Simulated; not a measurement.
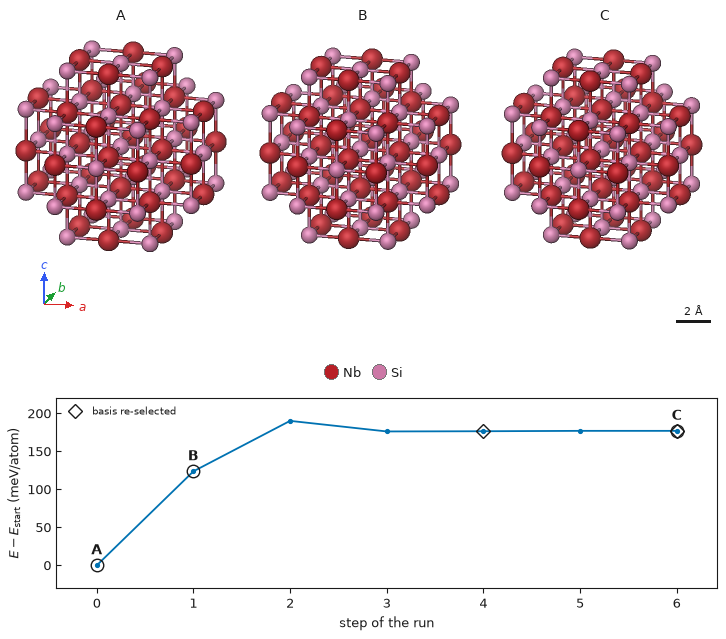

Frames of a relaxation of a crystal of NbSi (a generated structure, set up in Fm-3m), marked on the history of the run. Style: ball-and-stick. Shown: the conventional cell (4 times the calculation's cell), slightly off an axis. Lengths and directions refer to the drawn axes.

The run lets cell and atoms move.

These are results of Kohn-Sham DFT of a periodic cell, PBEsol, built-in PAW, not measurements.

The input:
```yaml
crystal:
  lattice:
    - [0.0, 2.57383, 2.57383]
    - [2.57383, 0.0, 2.57383]
    - [2.57383, 2.57383, 0.0]
  atoms:
    - { symbol: Nb, position: [0.0, 0.0, 0.0] }
    - { symbol: Si, position: [0.5, 0.5, 0.5] }
hamiltonian:
  xc: pbesol
  pseudopotentials: { kind: paw }
kpoints:
  mp_grid: { grid: [9, 9, 9] }
scf:
  occupations: { method: fermi_dirac, width: 0.05 }
output:
  forces: true
  stress: true
  eigenvalues: true
  write_density: true
  write_potential: true
  elf: true
  volumetric_format: npy
relax:
  f_tol: 0.01
  max_steps: 40
  cell: { stress_tol: 0.05, p_target: 30.0 }
```

Launched with:
```bash
dft run input.yaml --threads 2 --pin off --max-ram 5632MiB --backend cpu --events-out ev --progress --plain --runs-dir out
```

### What happens along the run?

The atoms keep their places relative to the cell (all moves are under 0.005 Å). Cell: a = b = c 5.148 → 4.862 Å (−5.6 %). Volume −15.8 %. Among the contacts that change: Nb–Si 2.574 → 2.431 Å. The space group stays Fm-3m (No. 225). After 4 accepted moves (6 points after the start) the energy has risen by 177 meV per atom. With the target pressure of 30 GPa, the enthalpy E + pV changes by −326 meV per atom. All forces vanish by symmetry, so only the cell relaxes. The pressure goes from −4.37 to 30.00 GPa. The SCF was repeated twice at an unchanged geometry on a basis and grid sized afresh for the cell, which shifted the energy by 0.3 meV per atom at most. Cost: 2.5 s on 2 threads of Intel(R) Xeon(R) 6975P-C (Granite Rapids), with other jobs on the host, peak memory 0.34 GiB. Energy changes below include the shifts from bases selected anew. From step 0 to 1: volume −13.9 %, energy +124 meV per atom. From step 1 to 6: volume −2.1 %, energy +53.3 meV per atom.

```json
{"step": "0", "E − E(0), meV/atom": "0.00", "pressure, GPa": "-4.37", "volume, Å³/atom": "17.051", "note": ""}
{"step": "1", "E − E(0), meV/atom": "123.77", "pressure, GPa": "24.45", "volume, Å³/atom": "14.677", "note": ""}
{"step": "2", "E − E(0), meV/atom": "190.22", "pressure, GPa": "31.34", "volume, Å³/atom": "14.294", "note": ""}
{"step": "3", "E − E(0), meV/atom": "176.29", "pressure, GPa": "29.96", "volume, Å³/atom": "14.366", "note": ""}
{"step": "4", "E − E(0), meV/atom": "176.56", "pressure, GPa": "29.95", "volume, Å³/atom": "14.366", "note": "same geometry, new basis"}
{"step": "5", "E − E(0), meV/atom": "177.07", "pressure, GPa": "30.00", "volume, Å³/atom": "14.364", "note": ""}
{"step": "6", "E − E(0), meV/atom": "177.07", "pressure, GPa": "30.00", "volume, Å³/atom": "14.364", "note": "same geometry, new basis"}
```
